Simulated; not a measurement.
## Tc(0001) / 5.0 Å / 5 layers Re(0001) / 4.5 Å / Tc(0001): current against voltage

Aim: the current through Tc(0001) / 5.0 Å / 5 layers Re(0001) / 4.5 Å / Tc(0001) against voltage, with the density solved under bias.

Main program and level: unnamed code; plane-wave DFT, PBE, PAW files; density and current solved under bias between two reservoirs (Landauer), atoms on ideal sites; PAW set dft+soft_1.

### Step 1. The starting structure

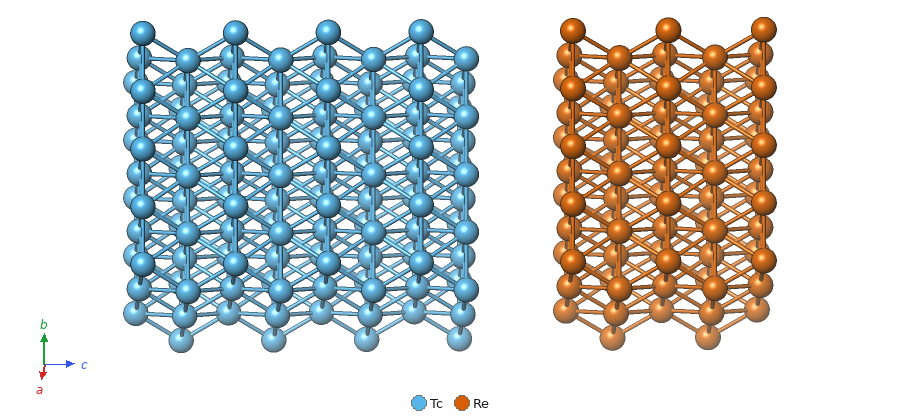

The cell as given, in part (technetium blue, rhenium orange). Drawn is a stretch of 29 Å of the 67 Å that the atoms span along c, seen along the normal of the bc plane, with neighbouring cells across it.

The cell holds 29 atoms: 24 Tc and 5 Re. Its edges and angles: a = 2.740 Å, b = 2.740 Å, c = 80.930 Å, α = 90.0°, β = 90.0°, γ = 120.0°. It derives from Tc and Re. Regions: left lead, 12 atoms (12 Tc); right lead, 12 atoms (12 Tc); film, 5 atoms (5 Re). Vacuum lies along c.

### Step 2. With a voltage probe of 25 meV

The density is solved on a 8×8 mesh with one point along the slab's normal, since vacuum closes the cell; the transmission takes a finer 16×16 mesh, because tunnelling weighs small parts of the zone. The current is taken at 300 K, and the energy step of 0.036 eV resolves that Fermi function; the density is filled with the wider smearing of 0.1 eV, which the coarser mesh needs. The outer part of each lead acts as a reservoir. The middle film gets a voltage probe: a level width of 0.025 eV and a Fermi level of its own, at which no net current enters it.

Contents of input.yaml:

```yaml
crystal:
  lattice:
    - [2.74, 0.0, 0.0]
    - [-1.37, 2.3729096064, 0.0]
    - [0.0, 0.0, 80.9302869051]
  atoms:
    - { symbol: Tc, position: [0.3333333333, 0.6666666667, 0.0864941948] }
    - { symbol: Tc, position: [0.6666666667, 0.3333333333, 0.1136657283] }
    - { symbol: Tc, position: [0.3333333333, 0.6666666667, 0.1408372617] }
    - { symbol: Tc, position: [0.6666666667, 0.3333333333, 0.1680087952] }
    - { symbol: Tc, position: [0.3333333333, 0.6666666667, 0.1951803287] }
    - { symbol: Tc, position: [0.6666666667, 0.3333333333, 0.2223518622] }
    - { symbol: Tc, position: [0.3333333333, 0.6666666667, 0.2495233957] }
    - { symbol: Tc, position: [0.6666666667, 0.3333333333, 0.2766949291] }
    - { symbol: Tc, position: [0.3333333333, 0.6666666667, 0.3038664626] }
    - { symbol: Tc, position: [0.6666666667, 0.3333333333, 0.3310379961] }
    - { symbol: Tc, position: [0.3333333333, 0.6666666667, 0.3582095296] }
    - { symbol: Tc, position: [0.6666666667, 0.3333333333, 0.385381063] }
    - { symbol: Re, position: [0.3333333333, 0.6666666667, 0.4471626308] }
    - { symbol: Re, position: [0.6666666667, 0.3333333333, 0.4751258546] }
    - { symbol: Re, position: [0.3333333333, 0.6666666667, 0.5030890784] }
    - { symbol: Re, position: [0.6666666667, 0.3333333333, 0.5310523022] }
    - { symbol: Re, position: [0.3333333333, 0.6666666667, 0.559015526] }
    - { symbol: Tc, position: [0.6666666667, 0.3333333333, 0.614618937] }
    - { symbol: Tc, position: [0.3333333333, 0.6666666667, 0.6417904704] }
    - { symbol: Tc, position: [0.6666666667, 0.3333333333, 0.6689620039] }
    - { symbol: Tc, position: [0.3333333333, 0.6666666667, 0.6961335374] }
    - { symbol: Tc, position: [0.6666666667, 0.3333333333, 0.7233050709] }
    - { symbol: Tc, position: [0.3333333333, 0.6666666667, 0.7504766043] }
    - { symbol: Tc, position: [0.6666666667, 0.3333333333, 0.7776481378] }
    - { symbol: Tc, position: [0.3333333333, 0.6666666667, 0.8048196713] }
    - { symbol: Tc, position: [0.6666666667, 0.3333333333, 0.8319912048] }
    - { symbol: Tc, position: [0.3333333333, 0.6666666667, 0.8591627383] }
    - { symbol: Tc, position: [0.6666666667, 0.3333333333, 0.8863342717] }
    - { symbol: Tc, position: [0.3333333333, 0.6666666667, 0.9135058052] }
kpoints:
  mp_grid: { grid: [8, 8, 1] }
hamiltonian:
  xc: pbe
  pseudopotentials: { kind: paw, paw: { Re: "soft_1/Re.paw" } }
scf:
  occupations: { method: fermi_dirac, width: 0.1 }
  max_iter: 80
output:
  current_voltage:
    leads: [[5, 7], [22, 24]]
    bias: [0.5]
    kmesh: [16, 16]
    de: 0.036
    electrode_ends: [11, 17]
    voltage_probe: { sites: [12, 16], broadening: 0.025 }
  write_potential: true
  write_density: true
  volumetric_format: npy
```

On the command line:

```bash
$ dft run input.yaml --threads 4 --pin off --max-ram 15360MiB --backend cpu --events-out ev --progress --plain --runs-dir out
```

Numbers of over 12 decimals in the logs are rounded to 6 here.

The program printed:

```text
Engine: dft, aarch64-unknown-linux-gnu
Pseudopotentials: kind: paw
Pseudopotential: Tc, paw, valence charge 15, recommended cutoff 500 eV (normal), Tc.paw
Pseudopotential: Re, paw, valence charge 15, recommended cutoff 420 eV (normal), soft_1/Re.paw
Functional definition: PBE
  parameter kappa = 0.804
  parameter beta = 0.066725
  exchange = pbe_x(kappa = kappa, mu = beta*pi^2/3)
  correlation = pbe_c(beta = beta)
Crystal: 29 atoms, lattice volume = 526.190 Å³
Basis set: ecut = 500 eV, 12979 PW (Γ)
Bands: 261, of which v1, the nominal top of the filled ones, is band 218 counted from 1 (217 counted from 0)
Symmetry: 6 space group operations
Space group: P3m1 (ITA 156), of the structure as read, at distance tolerance 8.1e-5 Å
k-points: 10 of 64 (time reversal used)
Non-local potential: Tc, projectors of the file, l = 0: 3, l = 1: 3, l = 2: 2, l = 3: 2
Non-local potential: Re, projectors of the file, l = 0: 3, l = 1: 2, l = 2: 2, l = 3: 1
PAW form: soft (Blöchl's): semilocal exchange-correlation on the pseudo side does not see the compensation charge
PAW one-centre angular grid: Tc, 590 points (default); XC on 64 Gauss nodes
PAW one-centre angular grid: Re, 590 points (default); XC on 64 Gauss nodes
Initial wavefunctions: pseudopotential atomic-orbital guess
Functional: x = pbe(κ = 0.804, μ = 0.219515), c = pbe(β = 0.066725)
SCF iter   1: F=—  HF=-183912.610825 eV  |F-HF|=—  |Δ(HF+E_count)|=         —  Δρ=8.24e-2  dr2=8.71e3  ethr=3.10e-3  ⟨swp⟩=6.6  Hψ=9897  notcnv=0  defer=1
preconditioner: auto → LDOS  [metal: Δε(μ)=0.008 eV  Ē_g=4.754 eV  σ=0.100 eV  W_gap=0.02  n_scr=68 (ndim 8)  ℏωp=23.1 eV  f_vac=0.162  D(μ)=31.41/eV (n_scr^D=390)  β→1.0]
SCF iter   2: F=—  HF=-183896.329734 eV  |F-HF|=—  |Δ(HF+E_count)|=    1.63e1  Δρ=3.72e-2  dr2=3.22e2  ethr=3.10e-3  ⟨swp⟩=3.4  Hψ=6344  notcnv=0  defer=7
SCF iter   3: F=—  HF=-183894.449572 eV  |F-HF|=—  |Δ(HF+E_count)|=    1.88e0  Δρ=1.72e-2  dr2=5.38e0  ethr=3.10e-3  ⟨swp⟩=3.0  Hψ=5500  notcnv=0  defer=10
SCF iter   4: F=—  HF=-183893.895528 eV  |F-HF|=—  |Δ(HF+E_count)|=   5.54e-1  Δρ=7.76e-3  dr2=1.71e0  ethr=1.24e-3  ⟨swp⟩=3.0  Hψ=6001  notcnv=0  defer=10
SCF iter   5: F=—  HF=-183893.751726 eV  |F-HF|=—  |Δ(HF+E_count)|=   1.44e-1  Δρ=1.63e-3  dr2=1.95e-1  ethr=3.92e-4  ⟨swp⟩=2.7  Hψ=5197  notcnv=0  defer=12
SCF iter   6: F=—  HF=-183893.749198 eV  |F-HF|=—  |Δ(HF+E_count)|=   2.53e-3  Δρ=6.16e-4  dr2=4.41e-3  ethr=4.47e-5  ⟨swp⟩=2.2  Hψ=3630  notcnv=0  defer=12
SCF iter   7: F=—  HF=-183893.749268 eV  |F-HF|=—  |Δ(HF+E_count)|=   7.01e-5  Δρ=1.83e-4  dr2=2.75e-3  ethr=1.01e-6  ⟨swp⟩=3.0  Hψ=5105  notcnv=0  defer=12
SCF iter   8: F=—  HF=-183893.749312 eV  |F-HF|=—  |Δ(HF+E_count)|=   4.32e-5  Δρ=6.28e-5  dr2=4.36e-5  ethr=6.31e-7  ⟨swp⟩=1.8  Hψ=2851  notcnv=0  defer=12
SCF iter   9: F=—  HF=-183893.750130 eV  |F-HF|=—  |Δ(HF+E_count)|=   8.18e-4  Δρ=1.88e-5  dr2=1.01e-5  ethr=1.00e-8  ⟨swp⟩=3.0  Hψ=5319  notcnv=0  defer=12
SCF iter  10: F=—  HF=-183893.750130 eV  |F-HF|=—  |Δ(HF+E_count)|=   4.25e-7  Δρ=7.64e-6  dr2=8.81e-7  ethr=2.33e-9  ⟨swp⟩=2.2  Hψ=4518  notcnv=0  defer=12
SCF iter  11: F=—  HF=-183893.750130 eV  |F-HF|=—  |Δ(HF+E_count)|=   1.60e-9  Δρ=2.79e-6  dr2=2.14e-7  ethr=2.30e-11  ⟨swp⟩=10.0  Hψ=9579  notcnv=0
SCF iter  12: F=-183893.750130 eV  HF=-183893.750130 eV  |F-HF|=1.95e-9  |Δ(HF+E_count)|=   1.06e-8  Δρ=7.86e-7  dr2=6.75e-9  ethr=2.30e-11  ⟨swp⟩=2.9  Hψ=4917  notcnv=0
SCF 1 converged in 12 iterations: F = -183893.750130 eV  dr2 = 6.75e-9
  greatest PAW one-centre occupation: 1.000 electrons in one spin orbital (limit 2), on the Re atom at site 14 (counted from 0), in its partial waves of l = 0
bias +0 V, iteration  1: dr2 3.33e-1 eV, mean Fermi level 17.0953 eV
bias +0 V, iteration  2: dr2 7.02e-3 eV, mean Fermi level 17.0949 eV
bias +0 V, iteration  3: dr2 2.41e-4 eV, mean Fermi level 17.0966 eV
bias +0 V, iteration  4: dr2 1.28e-5 eV, mean Fermi level 17.0971 eV
bias +0 V, iteration  5: dr2 4.65e-7 eV, mean Fermi level 17.0971 eV
bias +0 V, iteration  6: dr2 3.20e-8 eV, mean Fermi level 17.0972 eV
transmission: 201 of 2010 steps passed
transmission: 402 of 2010 steps passed
[...]
transmission: 2010 of 2010 steps passed
bias +0.5 V, iteration  1: dr2 1.26e3 eV, mean Fermi level 17.1118 eV
bias +0.5 V, iteration  2: dr2 6.02e1 eV, mean Fermi level 17.1074 eV
bias +0.5 V, iteration  3: dr2 3.15e0 eV, mean Fermi level 17.1096 eV
bias +0.5 V, iteration  4: dr2 2.88e-2 eV, mean Fermi level 17.1102 eV
bias +0.5 V, iteration  5: dr2 3.96e-4 eV, mean Fermi level 17.1103 eV
bias +0.5 V, iteration  6: dr2 3.32e-5 eV, mean Fermi level 17.1103 eV
bias +0.5 V, iteration  7: dr2 7.82e-6 eV, mean Fermi level 17.1103 eV
bias +0.5 V, iteration  8: dr2 1.02e-6 eV, mean Fermi level 17.1103 eV
bias +0.5 V, iteration  9: dr2 1.42e-7 eV, mean Fermi level 17.1103 eV
bias +0.5 V, iteration 10: dr2 2.71e-8 eV, mean Fermi level 17.1103 eV
transmission: 201 of 2010 steps passed
transmission: 402 of 2010 steps passed
[...]
transmission: 2010 of 2010 steps passed
bias +0.5 V, iteration  1: dr2 6.59e-1 eV, mean Fermi level 17.1138 eV
bias +0.5 V, iteration  2: dr2 8.41e-2 eV, mean Fermi level 17.1141 eV
bias +0.5 V, iteration  3: dr2 7.99e-3 eV, mean Fermi level 17.1139 eV
bias +0.5 V, iteration  4: dr2 2.86e-4 eV, mean Fermi level 17.1138 eV
bias +0.5 V, iteration  5: dr2 2.51e-6 eV, mean Fermi level 17.1138 eV
bias +0.5 V, iteration  6: dr2 1.26e-7 eV, mean Fermi level 17.1138 eV
bias +0.5 V, iteration  7: dr2 2.75e-8 eV, mean Fermi level 17.1138 eV
transmission: 201 of 2010 steps passed
transmission: 402 of 2010 steps passed
[...]
transmission: 2010 of 2010 steps passed
bias +0.5 V, iteration  1: dr2 1.77e-1 eV, mean Fermi level 17.1120 eV
bias +0.5 V, iteration  2: dr2 1.76e-2 eV, mean Fermi level 17.1119 eV
bias +0.5 V, iteration  3: dr2 4.02e-4 eV, mean Fermi level 17.1120 eV
bias +0.5 V, iteration  4: dr2 1.52e-5 eV, mean Fermi level 17.1120 eV
bias +0.5 V, iteration  5: dr2 1.86e-7 eV, mean Fermi level 17.1120 eV
bias +0.5 V, iteration  6: dr2 4.02e-8 eV, mean Fermi level 17.1120 eV
transmission: 201 of 2010 steps passed
transmission: 402 of 2010 steps passed
[...]
transmission: 2010 of 2010 steps passed
WARN: The output density's exchange-correlation potential varies sharply where the density is thin. Do not read a vacuum level from v_tot or v_xc, or from such a field of the output density. On a cell that repeats whose density bears no net charge and no dipole along the vacuum's axis use v_es (v_loc + v_h of the components); under efield.dipole_correction with no amplitude use v_es + v_field, which holds any externa [...]
SCF converged after 12 iterations
Free energy (F): -183893.750130 eV
Harris-Foulkes:  -183893.750130 eV  (|F-HF|=1.95e-9)
Internal energy: -183892.772686 eV  (E = F + TS)
E sigma→0 (E₀):  -183893.261408 eV
Entropy (-TS):   -0.977444 eV (-33.705 meV/atom)
Fermi energy:    17.090341 eV
--- Per-component energies (eV) ---
  E_band       = -3946.319821
  E_kinetic    = 17569.579285
  E_local      = -567608.836216  (includes V_loc(G=0)·N_el)
  E_nonlocal   = 7268.086718
  E_hartree    = 275493.926529
  E_xc         = -7522.202402
  E_vxc        = -8518.005102  (∫ρ·V_xc dr)
  E_paw        = -122201.213635  (= ΣΔE_a)
  E_vpaw       = -3645.015902  (= ΣTr[D̂ρ^β])
  E_aug_tail   = -0.000627  (compensation charges beyond the density's cutoff)
  E_ewald      = 213107.887661
  E_smearing   = -0.977444  (= −TS)
  E_closure    = -0.000000  (closes the sum)
  Σ components = -183893.750130   (vs F -183893.750130, Δ=0.00e0)
--- Band table (eV; the first three rows and the last of 10) ---
  k-point 0: bands = [... 214 lower, 16.0887, 16.0891, 16.0891, 16.1077, 16.1077, 16.1954, 16.1954, 16.1956, ... 39 higher]
  k-point 1: bands = [... 214 lower, 16.2117, 16.2364, 16.2383, 16.2769, 16.2774, 16.3452, 16.3727, 16.3737, ... 39 higher]
  k-point 2: bands = [... 214 lower, 16.6110, 16.6489, 16.6490, 16.8873, 16.8874, 17.0522, 17.1248, 17.1249, ... 39 higher]
  k-point 9: bands = [... 214 lower, 16.9497, 17.0234, 17.0495, 17.0497, 17.2247, 17.2249, 17.5484, 17.5488, ... 39 higher]
--- Current–voltage curve ---
  leads      : [5, 7] from 7.00 to 31.19 and [22, 24] from 49.74 to 73.93 Å, reservoirs outside 22.39 and 58.54
  electrodes : end at 31.19 and 49.74 Å
  density    : 427 bands, filled at a thermal energy of 1.000e-1 eV; current at 300 K
  bias (V)   current (A)   every other point   every other energy   edges, levels   drop (V)   electrons moved   misfit (meV)   iterations
        +0      0.0000e0            0.0000e0             0.0000e0        0.0000e0     +0.000            0.00e0           54.1   6
      +0.5     2.2282e-6           2.0314e-6            2.2160e-6       3.2059e-7     +0.470           3.17e-3           64.9   23
  At 0 V the conductance is 3.7063e-6 S, 5.7004e13 S/m².
```

The job ended after 25 min (4 threads of Arm Neoverse V1, shared host; peak memory 6.6 GiB).

Reading the cycles: dr2 is the Hartree energy of the density residual (eV), the measure of convergence; HF is the Harris–Foulkes estimate of the energy, which meets the free energy F at convergence.

This step gave:

```yaml
free_energy: -183893.7501 eV
energy_at_zero_smearing: -183893.2614 eV
fermi_energy: 17.09 eV
conductance_at_0_v: 5.70e13 S/m²
conductance_at_0_v_per_cell: 0.04783 G₀
current_at_0p5_v: 2.23e-6 A
voltage_drop_at_0p5_v: 0.4696 V
cell_area: 6.502 Å²
i_v_at_the_lowest_positive_bias_per_cell: 0.05752 G₀
```

Cell area 6.502 Å². The current through one cell, I by bias:

| bias (V) | current through one cell, I (μA) |
| --- | --- |
| 0.000 | 0 |
| 0.500 | 2.23 |

Curves for up to five of the biases; the window between the two Fermi levels is ±V/2. Table of transmission per spin, zone mean by energy, zero at the mean Fermi level; read off at these points:

| energy (eV) | 0 V | 0.5 V |
| --- | --- | --- |
| -0.540 | - | 0.0287 |
| -0.468 | - | 0.0252 |
| -0.360 | - | 0.0406 |
| -0.288 | 0.0306 | 0.0248 |
| -0.216 | 0.0404 | 0.0341 |
| -0.108 | 0.0253 | 0.0210 |
| -0.036 | 0.0162 | 0.0101 |
| 0.000 | 0.0200 | 0.0167 |
| 0.036 | 0.0317 | 0.0333 |
| 0.108 | 0.0666 | 0.0250 |
| 0.216 | 0.0327 | 0.0356 |
| 0.288 | 0.0661 | 0.0353 |
| 0.360 | - | 0.0456 |
| 0.468 | - | 0.0444 |
| 0.540 | - | 0.0517 |

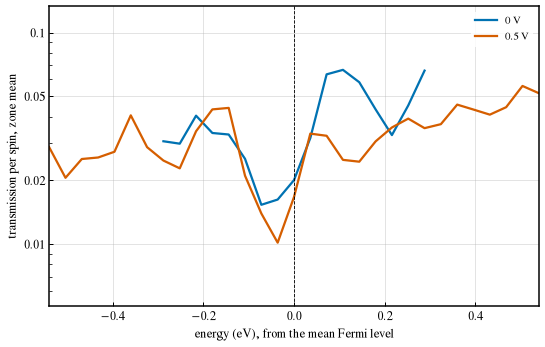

Transmission per spin, zone mean against energy.

Table of open channels of the leads at 0 V, zone mean by energy, zero at the Fermi level:

| energy (eV) | channels left | channels right |
| --- | --- | --- |
| -0.288 | 1.54 | 1.52 |
| -0.252 | 1.56 | 1.56 |
| -0.216 | 1.61 | 1.61 |
| -0.180 | 1.52 | 1.52 |
| -0.144 | 1.56 | 1.56 |
| -0.108 | 1.52 | 1.52 |
| -0.072 | 1.38 | 1.38 |
| -0.036 | 1.38 | 1.38 |
| 0.000 | 1.55 | 1.55 |
| 0.036 | 1.59 | 1.59 |
| 0.072 | 1.45 | 1.45 |
| 0.108 | 1.55 | 1.55 |
| 0.144 | 1.52 | 1.52 |
| 0.180 | 1.41 | 1.41 |
| 0.216 | 1.41 | 1.41 |
| 0.252 | 1.41 | 1.41 |
| 0.288 | 1.45 | 1.45 |

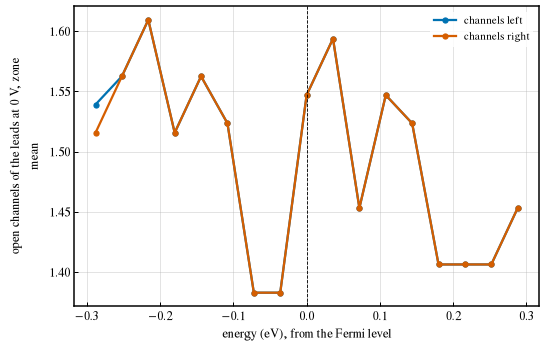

Open channels of the leads at 0 V, zone mean, plotted against energy.

The Hartree potential energy less that at 0 V, planar mean, 0.5 V by z:

| z (Å) | Hartree potential energy less that at 0 V, planar mean, 0.5 V (eV) |
| --- | --- |
| 0 | 0.0156 |
| 5 | 0.248 |
| 10 | 0.265 |
| 15 | 0.262 |
| 20 | 0.255 |
| 25 | 0.242 |
| 30 | 0.229 |
| 35 | -0.0366 |
| 40 | -0.0573 |
| 45 | -0.0858 |
| 50 | -0.206 |
| 55 | -0.219 |
| 60 | -0.224 |
| 65 | -0.232 |
| 70 | -0.235 |
| 75 | -0.236 |
| 80 | -0.0296 |

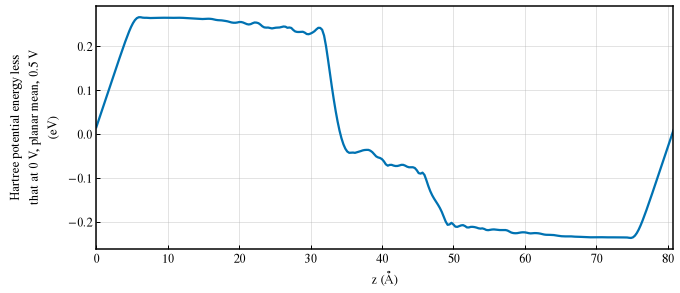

Hartree potential energy less that at 0 V, planar mean, 0.5 V, plotted against z.

The biased cycles converged, and the potential of a lead differs from one period to the next by at most 65 meV, more than the few hundredths of an eV wanted.

By hand: at 0.5 V the transmission averages 0.0280 per spin between −V/2 and V/2, so I ≈ G0 T V = 7.748×10⁻⁵ S × 0.0280 × 0.5 V = 1.1e-6 A, against 2.2e-6 A from the program's sum. The listed transmission is the coherent part alone; the rest of the current passes by way of the voltage probe.

(Continued in part 2 of 2.)

[Logs are printed without paths, hosts, clocks, repeated set-up lines and the standing remarks that a program may print on its own settings, such as how far it seeks lower states.]

[Hosts, paths, dates, database ids (printed as entryN), source tags and the programs' standing remarks are cut or masked in the printed files.]
